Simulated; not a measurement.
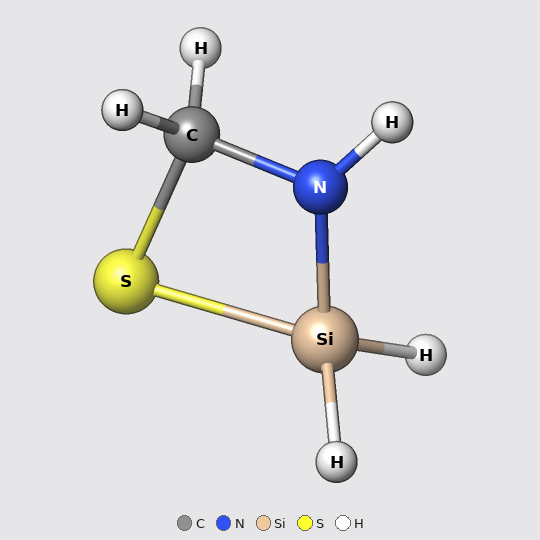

Starting geometry of the run.

The calculation was set up as follows.

```yaml
crystal:
  periodic: [false, false, false]
  atoms:
    - {symbol: C, position_ang: [-0.400370, 0.968075, -0.591777]}
    - {symbol: N, position_ang: [0.786814, 0.225503, -0.210672]}
    - {symbol: Si, position_ang: [0.101191, -1.014781, 0.755945]}
    - {symbol: S, position_ang: [-1.686068, 0.103248, 0.420672]}
    - {symbol: H, position_ang: [-0.656320, 0.882165, -1.651923]}
    - {symbol: H, position_ang: [-0.366042, 2.023898, -0.308251]}
    - {symbol: H, position_ang: [1.600793, 0.270670, -0.798518]}
    - {symbol: H, position_ang: [0.131715, -2.400102, 0.204969]}
    - {symbol: H, position_ang: [0.576686, -1.104975, 2.162455]}
basis:
  gaussian: {orbitals: "6-31G*"}
magnetization: {spin_polarized: true, initial_magnetization: 0}
hamiltonian: {xc: {name: revPBE}, dispersion: d3bjatm}
md: {timestep: 1 fs, n_steps: 50, ensemble: nve, temperature: 1500, initial_velocities: maxwell_boltzmann, seed: 328}
```

It was started with:

```sh
dft run in.yaml --threads 2 --pin off --events-out ev --progress --plain --max-ram 4352MiB
```

Result (its end):

```
mean field -21315.53035582 eV, -783.3312923910 hartree, gradient 2.6e-5 eV, S^2 0.000000; 1 other end points of the search recorded, 0 dependent functions left out
the calculation of the forces begins
reference -21315.53039514 eV, -783.3312938358 hartree; 24, 24 occupied and 54, 54 virtual orbitals, 983 factors
md step    50: t =    50.00 fs  T =   657.1 K  F+E_penalty+E_count = -21316.08818270 eV  E_kin = 0.594535 eV  conserved = -21315.49364814 eV  (31 SCF iters, 3 dispersion substeps)
Total energy: -21316.08822202 eV, -783.3517935957 hartree
Atom 0 at    -0.354802     0.960832    -0.625509 Å, force     0.319865     1.121053     0.618419 eV/Å
Atom 1 at     0.824848     0.166707    -0.227528 Å, force    -0.110445     0.764053    -1.964297 eV/Å
Atom 2 at     0.078934    -0.948390     0.712562 Å, force     0.420158    -2.226335     4.255668 eV/Å
Atom 3 at    -1.703710     0.057280     0.454931 Å, force    -1.107986     1.201452    -1.212470 eV/Å
Atom 4 at    -0.534884     1.043429    -1.761839 Å, force    -0.122992    -0.125372     1.506698 eV/Å
Atom 5 at    -0.280261     1.928629    -0.055326 Å, force    -0.209223    -0.070120    -1.234138 eV/Å
Atom 6 at     1.767028     0.425545    -0.411249 Å, force     0.835386     0.524455    -0.390810 eV/Å
Atom 7 at    -0.258247    -2.340545     0.367371 Å, force     0.523653    -0.743564    -0.182951 eV/Å
Atom 8 at     0.702938    -0.869841     2.225062 Å, force    -0.548416    -0.445620    -1.396119 eV/Å
Dipole moment:     0.481011     0.184727    -0.286929 e Å
```

The run converged.

Cost: the run behind this (9 atoms in its input) needed 99 s (wall time) on 2 threads of Arm Neoverse V2. The host was shared, and the program was a development build.
